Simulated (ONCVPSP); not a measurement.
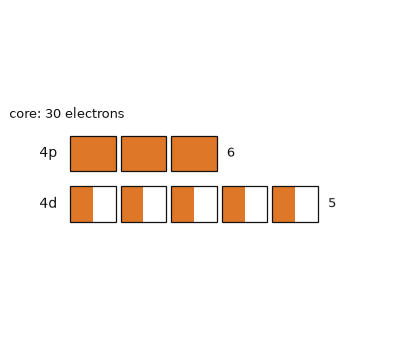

The valence shells of the reference configuration: a box for each of the 2l + 1 orbitals, shaded by the share of the shell that is filled, with the electron count at the right.

## Tc: pseudopotential generation

System: technetium (Tc, Z = 43), core [Ar] 3d10 4s2, reference valence 4p6 4d5 (an ion of charge +2), valence charge 13.
Method: ONCV potential, PBE, scalar-relativistic, made with ONCVPSP 4.0.1.

Input:
```
# ATOM AND REFERENCE CONFIGURATION
# atsym  z   nc   nv     iexc    psfile
  Tc 43.00    7    2        4      upf
#
#   n    l    f
    1    0    2.00
    2    0    2.00
    2    1    6.00
    3    0    2.00
    3    1    6.00
    3    2   10.00
    4    0    2.00
    4    1    6.00
    4    2    5.00
#
# PSEUDOPOTENTIAL AND OPTIMIZATION
# lmax
    2
#
#   l,   rc,      ep,       ncon, nbas, qcut
    0    1.55    0.07    4    7    5.50
    1    1.85    0.00    4    8    6.00
    2    1.35    0.00    4    8    6.60
#
# LOCAL POTENTIAL
# lloc, lpopt,  rc(5),   dvloc0
    4    5    1.15    0.00
#
# VANDERBILT-KLEINMAN-BYLANDER PROJECTORs
# l, nproj, debl
    0    3    0.60
    1    1    2.70
    2    2    0.50
#
# MODEL CORE CHARGE
# icmod, fcfact, rcfact
    0    0.00    0.00
#
# LOG DERIVATIVE ANALYSIS
# epsh1, epsh2, depsh
   -4.00    5.00    0.02
#
# OUTPUT GRID
# rlmax, drl
    6.00    0.01
#
# TEST CONFIGURATIONS
# ncnf
    4
# nvcnf
#   n    l    f
    3
    4    1    6.00
    4    2    5.00
    5    0    2.00
#
    3
    4    1    6.00
    4    2    5.00
    5    0    1.00
#
    2
    4    1    6.00
    4    2    4.00
#
    3
    4    1    6.00
    4    2    6.00
    5    0    1.00
#
```

Launched with:
```bash
oncvpsp.x < Tc.dat > Tc.out
```

Output (extracts):
```
ONCVPSP  (Optimized Norm-Conservinng Vanderbilt PSeudopotential)
scalar-relativistic version 4.0.1

#   n    l    f        energy (Ha)
    1    0    2.00    -7.6751429E+02
    2    0    2.00    -1.1001149E+02
    2    1    6.00    -9.8520074E+01
    3    0    2.00    -1.9655070E+01
    3    1    6.00    -1.5882528E+01
    3    2   10.00    -9.7780414E+00
    4    0    2.00    -3.2932571E+00
    4    1    6.00    -2.2633495E+00
    4    2    5.00    -8.2690781E-01

Reference configufation results
  iterations    23
  all-electron total energy (Ha)   -4.28474682D+03

Begin loop to  construct optimized pseudo wave functions
and semi-local pseudopoentials for all angular momenta

   Wellstate for l =  0  n =  6
     eigenvalue =   0.0700
     asymptotic potential =   0.5700
     half-point radius =  4.4645

   Wellstate for l =  0  n =  6
     eigenvalue =   0.6700
     asymptotic potential =   1.1700
     half-point radius =  3.0620

   Wellstate for l =  0  n =  7
     eigenvalue =   1.2700
     asymptotic potential =   1.7700
     half-point radius =  4.2154

Calculating optimized projector #   1

 for l=   0

    Fraction of norm inside rc  0.039945
    Optimizing pswf for qcut=   5.50 a_B^-1,  ecut=  15.13 Ha

optimize: ERROR ps0norm > uunorm, code will stop
```

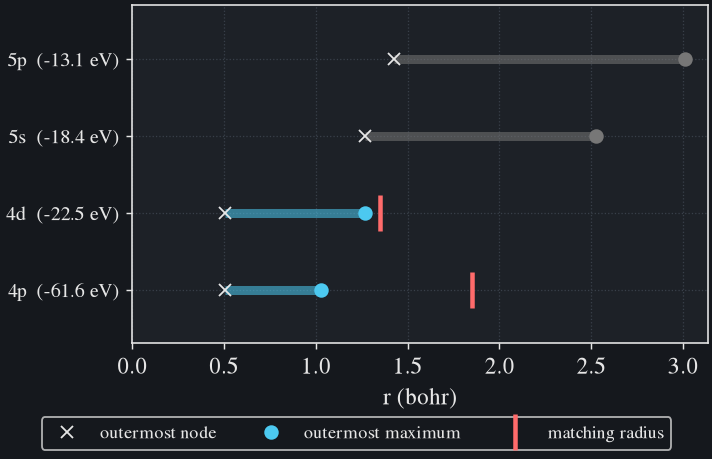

Outer shells of the all-electron reference atom: each bar runs from the outermost node (or the nucleus) to the outermost maximum of u(r); the tick is the radius chosen for the pseudo-wave. Shells without a tick have no pseudo-wave of their own. Levels, nodes and maxima are from ld1.x, scalar-relativistic.

- Radii against the shells: 4p: 1.85 bohr, outside the maximum; 4d: 1.35 bohr, outside the maximum.

What the run reported:

- outcome: ended with an error
- hardware: 1 CPU thread, shared host

Diagnosis:

The generator stopped with the message “optimize: ERROR ps0norm > uunorm, code will stop”. In words: the continuity conditions at rc already need more norm inside rc than the all-electron wave has, so norm conservation cannot be met. It was at work on the s channel when it stopped.

The ONCVPSP run behind this lasted 0.24 s of wall time on one thread (processor not recorded).
